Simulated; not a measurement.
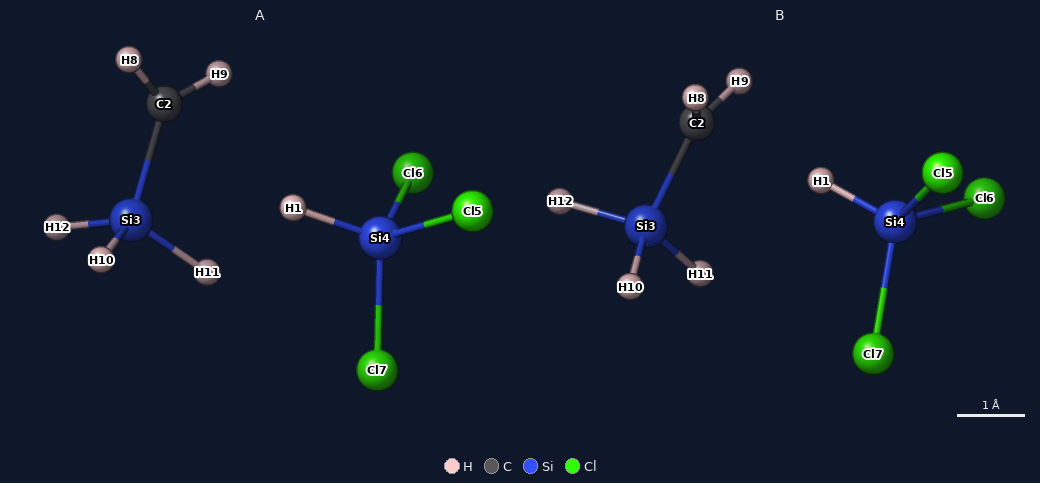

Two geometries of CH6Cl3Si2 (multiplicity 2) (started from a transition state, displaced along its imaginary mode), drawn at one scale. One is the start of a relaxation, the other its converged end. A ball-and-stick model, seen from a free direction.

Level of theory: UKS PBE0-D4/def2-TZVP. Set-up: force threshold 0.005 eV/Å; at most 200 steps.

> Which geometry has the lower energy?

Structure A is the relaxed one. The energy falls by 0.458 eV in 41 accepted moves (42 points after the start). The largest force component goes from 3.7 to 0.0041 eV/Å. The line search rejected the trial step at point 27 of the run, counted from 0. H8 moves most after the best rigid fit: 1.10 Å. Largest moves by element: H 1.10 Å, Cl 0.96 Å, C 0.42 Å, Si 0.31 Å. Some distances before and after: H1–Si4 1.316 → 1.469 Å, C2–H9 1.115 → 1.085 Å, C2–H8 1.108 → 1.085 Å, C2–Si3 1.824 → 1.840 Å. Bond angles that change, for instance: C2–Si3–H12 105.7° → 111.4°, H8–C2–H9 112.5° → 114.9°, C2–Si3–H11 112.4° → 110.1°. The run took about 70 s of wall time on a shared GPU.

Hardware used: one NVIDIA H100 GPU, with 4 threads of AMD EPYC 7R13. The host and GPU were shared with other jobs. The program was a development build.
